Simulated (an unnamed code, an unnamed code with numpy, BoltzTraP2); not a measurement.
## NaCuI2 (invented, CuAu-ordered zincblende type): |S| of electrons against n = N_ionised, fitted and tested on a withheld row

System: NaCuI2 (invented, CuAu-ordered zincblende type), 1 Na, 1 Cu and 2 I in the cell, space group P-4m2. Cell as run: a = 4.386, b = 4.386, c = 6.961 Å, angles 90.0, 90.0, 90.0°, 4 atoms. From the study “What limits the mobility in NaCuI2 (invented, CuAu-ordered zincblende type)”.

Method: DFT PBEsol, scalar-relativistic, plane waves, PAW (unnamed code). Settings shared by all rows: cutoff 420 eV. The relaxation-time mobilities include in-scattering, computed again from the inputs after a first pass without it. The continuum model cannot tell whether a carrier traps itself on a few atoms, as holes do in many halides and oxides. Two models stand side by side: the polaron model dresses the carrier and counts polar modes alone, while the relaxation-time model keeps the bare mass and adds acoustic and impurity scattering, so their mobilities need not agree. Hellwarth's formula also reads low where kT is well under the phonon energy, by about 3kT/2ħω. These are closed-form models on parabolic, isotropic bands, good for trends.

Parabolic valleys; elastic rates added, polar scattering with in-scattering (Rode's ladder).

Results; the value marked ? is withheld:

| n = N_ionised (cm⁻³) | \|S\| of electrons (μV/K) |
| --- | --- |
| 1.000e15 | 898 |
| 1.000e16 | ? |
| 1.000e17 | 517 |
| 1.000e18 | 334 |
| 1.000e19 | 154 |
| 1.000e20 | 44 |

Q: What |S| of electrons should the row at n = N_ionised = 1.000e16 cm⁻³ hold? Fit a suitable law to the other rows.

**Law.** For a non-degenerate semiconductor the Seebeck coefficient moves by (k/e) ln 10 = 198 μV/K for each decade of carriers, a straight line in log10 n. Only rows with |S| over 200 μV/K (a picked bound, near the onset of degeneracy) and past any maximum of |S| are used. In symbols, S = c0 + c1 log10 n, with |S| of electrons in μV/K.

**Fit.** Least squares on 3 rows: the means are 16.6667 for log10 n and 583 for the value; the sums about the means are Sxx = 4.66667 and Sxy = -879. So c1 = Sxy/Sxx = -188.36 and c0 = 583 − c1 × 16.6667 = 3722.29.

| n = N_ionised (cm⁻³) | log10 n | computed | fit | computed − fit |
| --- | --- | --- | --- | --- |
| 1.000e15 | 15 | 898 | 896.9 | 1.1 |
| 1.000e17 | 17 | 517 | 520.2 | -3.2 |
| 1.000e18 | 18 | 334 | 331.8 | 2.2 |

The slope is -188 μV/K a decade, 95 % of the non-degenerate 198.

**Prediction.** At n = N_ionised = 1.000e16 cm⁻³, log10 n = 16, so the law predicts 708.5 μV/K. The computed value is 704 μV/K, 4.5 below the prediction (0.6 % of it). The row lies between fitted rows, so this is an interpolation.

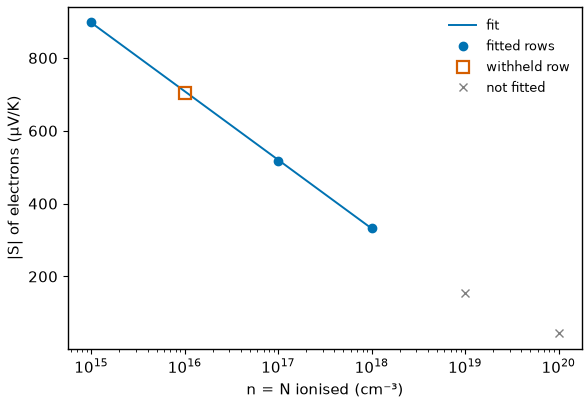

The rows, the fitted law and the withheld row.

Wall times in the study that this comes from, which may hold more runs than are used here (PBEsol, NaCuI2, 4 atoms), all on 2 threads of Arm Neoverse V2, shared host:

| program | run | k-mesh | cutoff | dense mesh | runs | wall time |
| --- | --- | --- | --- | --- | --- | --- |
| unnamed code | SCF | 4×4×4 | 420 eV | – | 1 | 3.8 s |
| unnamed code | cell relaxation | 4×4×4 | 420 eV | – | 1 | 33 s |
| unnamed code | cell relaxation | 6×6×4 | 420 eV | – | 2 | 20 to 35 s each |
| unnamed code | SCF | 6×6×4 | 420 eV | – | 1 | 5.6 s |
| unnamed code | SCF, dense-mesh levels and bands, from a saved state | 6×6×4 | 420 eV | 14×14×8 | 1 | 46 s |
| unnamed code | SCF and states at listed k-points, from a saved state | 6×6×4 | 420 eV | – | 1 | 37 s |
| BoltzTraP2 | BoltzTraP2 interpolation and integration | – | – | 14×14×8 | 1 | 4.2 s |
| unnamed code | relaxation of atoms and states at listed k-points | 6×6×4 | 420 eV | – | 6 | 20 to 49 s each |
| unnamed code | DFPT phonons | 6×6×4 | 420 eV | – | 1 | 3.6 min |

[Hosts, paths, dates, database ids (printed as entryN), source tags and the programs' standing remarks are cut or masked in the printed files.]
